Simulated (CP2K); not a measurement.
# IPEA1-xTB run of C4H6F2 (SMILES FC1CCC1F)

What is the energy difference between two shapes of C4H6F2 at IPEA1-xTB? 

Program for the calculation: CP2K 2026.2.

2 further runs of the same task are left out: 2 set aside as unsound or not needed.

## (1) Starting point

C4H6F2: 12 atoms, total charge 0, spin state singlet. SMILES: `FC1CCC1F`. The shape comes from a force field and isn't a relaxed structure.

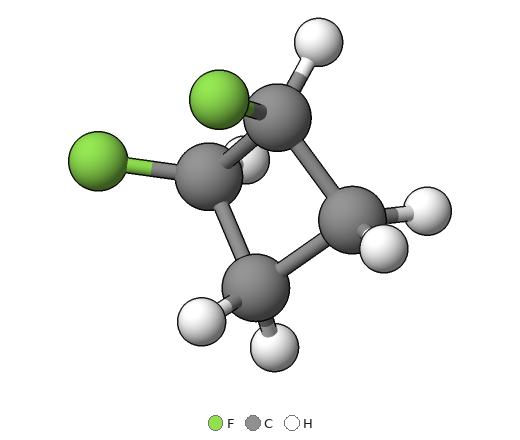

The structure, seen from a chosen angle (fluorine green, carbon grey, hydrogen white).

## (2) A single-point energy at IPEA1-xTB

calc.inp

```
&FORCE_EVAL
    METHOD QUICKSTEP
    &DFT
        # Quickstep
        &QS
            METHOD XTB
            EPS_DEFAULT 1.0E-10
            &XTB
                GFN_TYPE TBLITE
                &TBLITE
                    METHOD IPEA1
                &END
                CHECK_ATOMIC_CHARGES F
            &END
        &END
        &POISSON
            PERIODIC NONE
            POISSON_SOLVER ANALYTIC
        &END
        # self-consistent field
        &SCF
            SCF_GUESS ATOMIC
            EPS_SCF 1.0E-06
            MAX_SCF 150
            ADDED_MOS 8
            &DIAGONALIZATION
                ALGORITHM STANDARD
            &END
            &MIXING
                METHOD DIRECT_P_MIXING
                ALPHA 0.4
            &END
        &END
        &PRINT
            &MOMENTS
                PERIODIC F
                REFERENCE COM
                MAX_MOMENT 1
            &END
            &MO ON
                ENERGIES T
                OCCUPATION_NUMBERS T
                NDIGITS 6
                &EACH
                    QS_SCF 0
                &END
                ADD_LAST NUMERIC
            &END
            &HIRSHFELD OFF
            &END
        &END
    &END
    &SUBSYS
        # box in angstrom
        &CELL
            ABC 20.1 19.8 19.2
            PERIODIC NONE
        &END
        &COORD
            F     -2.196200    -0.207600     0.619500
            C     -1.040000    -0.360700    -0.072200
            C      0.247300    -0.800100     0.701600
            C      1.058900     0.175000    -0.214800
            C     -0.244100     0.961500    -0.460700
            F     -0.449100     2.003900     0.388500
            H     -1.180400    -1.021600    -0.958400
            H      0.469200    -1.824600     0.666400
            H      0.212900    -0.454800     1.729100
            H      1.888900     0.660100     0.226400
            H      1.453900    -0.324700    -1.174100
            H     -0.403500     1.248300    -1.511900
        &END
        &TOPOLOGY
            &CENTER_COORDINATES
            &END
        &END
    &END
&END

&GLOBAL
    PROJECT_NAME calc
    RUN_TYPE ENERGY
    PRINT_LEVEL MEDIUM
&END
```

Run with:

```sh
$ OMP_NUM_THREADS=1 cp2k.psmp calc.inp > calc.out
```

Standard output:

```text
CP2K| version string:                                       CP2K version 2026.2
[...]
 GLOBAL| Method name                                                        CP2K
[...]
 GLOBAL| Run type                                                         ENERGY
[...]
                             - Atoms:                                         12
[...]
                             - Spherical basis functions:                     42
[...]
 Number of electrons:                                                         36
[...]
  *** SCF run converged in    12 steps ***
[...]
  Fermi energy:                                                -0.23534958135182
[...]
 TB_DIPOLE| Moment [Debye]          1.96588582      -1.49890208      -1.60663010
 TB_DIPOLE| Derivative [a.u.]       0.00000000       0.00000000       0.00000000
[...]
 ENERGY| Total FORCE_EVAL ( QS ) energy [hartree]            -23.848899293813698
[...]
```

Run time: 0.46 s. Hardware: 1 thread of Arm Neoverse N1, shared host; peak memory 0.14 GiB.

## (3) The distorted shape, same level

mol.inp

```
&GLOBAL
   PROJECT mol
   RUN_TYPE ENERGY
   PRINT_LEVEL MEDIUM
&END GLOBAL

&FORCE_EVAL
   METHOD QUICKSTEP
   &DFT
      &QS
         METHOD XTB
         EPS_DEFAULT 1.0E-10
         &XTB
            GFN_TYPE TBLITE
            &TBLITE
               METHOD IPEA1
            &END TBLITE
            CHECK_ATOMIC_CHARGES F
         &END XTB
      &END QS
      &POISSON
         PERIODIC NONE
         POISSON_SOLVER ANALYTIC
      &END POISSON
      &SCF
         SCF_GUESS ATOMIC
         EPS_SCF 1.0E-06
         MAX_SCF 150
         ADDED_MOS 8
         &DIAGONALIZATION
            ALGORITHM STANDARD
         &END DIAGONALIZATION
         &MIXING
            METHOD DIRECT_P_MIXING
            ALPHA 0.4
         &END MIXING
      &END SCF
      &PRINT
         &MOMENTS
            PERIODIC F
            REFERENCE COM
            MAX_MOMENT 1
         &END MOMENTS
         &MO ON
            ENERGIES T
            OCCUPATION_NUMBERS T
            NDIGITS 6
            &EACH
               QS_SCF 0
            &END EACH
            ADD_LAST NUMERIC
         &END MO
         &HIRSHFELD OFF
         &END HIRSHFELD
      &END PRINT
   &END DFT
   &SUBSYS
      &CELL
         ABC 20.1 20 19.3
         PERIODIC NONE
      &END CELL
      &COORD
         F     -2.236277    -0.232736     0.719571
         C     -1.069363    -0.392257    -0.003428
         C      0.306513    -0.661088     0.695662
         C      1.150723     0.114787    -0.279441
         C     -0.264277     0.901455    -0.504073
         F     -0.476442     2.028127     0.371090
         H     -1.161521    -1.058510    -1.074216
         H      0.428793    -1.941492     0.484814
         H      0.353041    -0.492023     1.791387
         H      1.885658     0.501676     0.257390
         H      1.534321    -0.337079    -1.047806
         H     -0.348105     1.159425    -1.500840
      &END COORD
      &TOPOLOGY
         &CENTER_COORDINATES
         &END CENTER_COORDINATES
      &END TOPOLOGY
   &END SUBSYS
&END FORCE_EVAL
```

Run with:

```sh
$ OMP_NUM_THREADS=1 cp2k.psmp mol.inp > mol.out
```

Standard output:

```text
CP2K| version string:                                       CP2K version 2026.2
[...]
 GLOBAL| Method name                                                        CP2K
[...]
 GLOBAL| Run type                                                         ENERGY
[...]
                             - Atoms:                                         12
[...]
                             - Spherical basis functions:                     42
[...]
 Number of electrons:                                                         36
[...]
  *** SCF run converged in    13 steps ***
[...]
  Fermi energy:                                                -0.23528090818814
[...]
 TB_DIPOLE| Moment [Debye]          2.16095024      -1.57946097      -1.74796200
 TB_DIPOLE| Derivative [a.u.]       0.00000000       0.00000000       0.00000000
[...]
 ENERGY| Total FORCE_EVAL ( QS ) energy [hartree]            -23.740008098155858
[...]
```

It took 0.46 s on 1 thread of Arm Neoverse N1, shared host; peak memory 0.14 GiB.

## (4) Results

At IPEA1-xTB:

```
                                                  quantity         value
                                 first shape: total energy  -23.84890 Eh
    first shape: dipole moment (from atomic charges alone)        2.95 D
                                  first shape: HOMO energy     -12.47 eV
                                  first shape: LUMO energy      -5.53 eV
                                first shape: HOMO–LUMO gap       6.94 eV
                             distorted shape: total energy  -23.74001 Eh
distorted shape: dipole moment (from atomic charges alone)        3.20 D
                              distorted shape: HOMO energy     -11.90 eV
                              distorted shape: LUMO energy      -5.52 eV
                            distorted shape: HOMO–LUMO gap       6.38 eV
                    energy change with the atoms displaced      2.963 eV
```

What this shows: With the atoms displaced the energy rises by 2.96 eV (68 kcal/mol). The first shape isn't relaxed at this level, so the change isn't measured from a minimum. The dipole (first shape) comes from point charges on the atoms alone, without atomic dipoles, so it is partial. The dipole (distorted shape) comes from point charges on the atoms alone, without atomic dipoles, so it is partial.
